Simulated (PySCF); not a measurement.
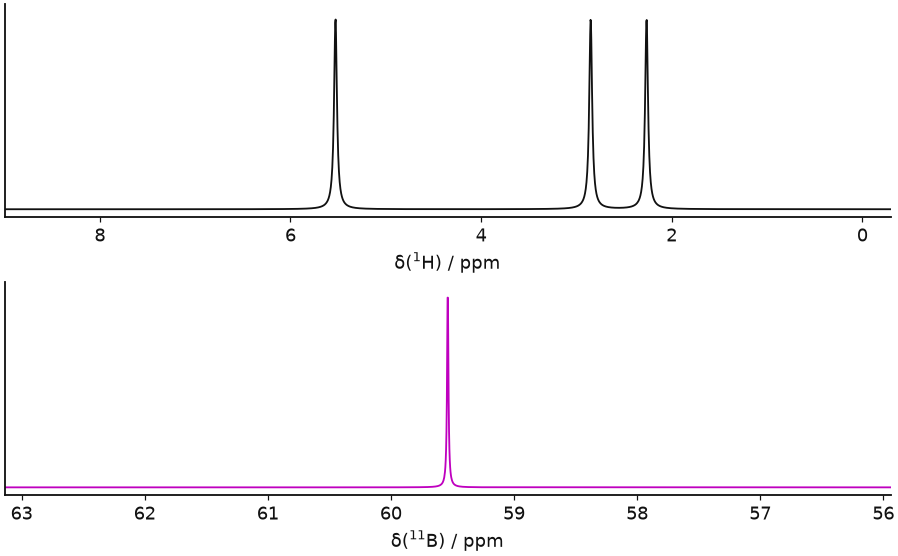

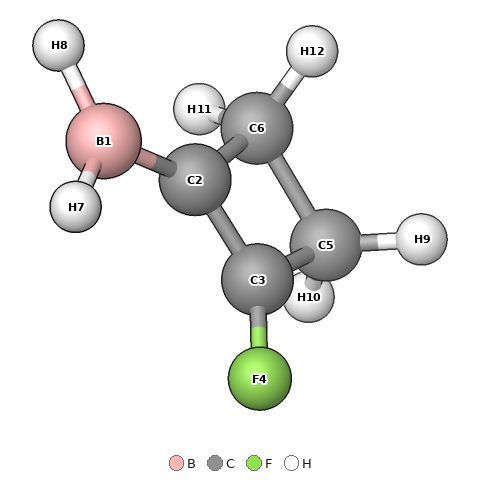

Spectrum and numbered structure of C₄H₆BF, SMILES BC1=C(F)CC1. GIAO shifts, WP04/pcSseg-2, PySCF 2.14.0, at a PBE0-D3(BJ)/def2-SVP geometry (no frequency check), against TMS for ¹H and BF₃.OEt₂ for ¹¹B computed at the same level. Gas phase, fully decoupled, line heights follow the number of nuclei, widths are arbitrary (no quadrupolar broadening); values of one conformer, averaged over nuclei that symmetry or rotation about single bonds exchange, these motions taken as fast.

### Assign the ¹H signals to the numbered atoms.

```
δ (ppm)  nuclei     atoms
   5.53       2    H7, H8
   2.85       2   H9, H10
   2.26       2  H11, H12
```

### Where does the ¹¹B line lie?

At 59.5 ppm (B1).

Timing: the WP04/pcSseg-2 NMR shielding run behind this (12 atoms in its input) took 38 s on one thread of Arm Neoverse V2, with a peak memory of 1.1 GiB. The host was shared with other jobs, which can slow a run.
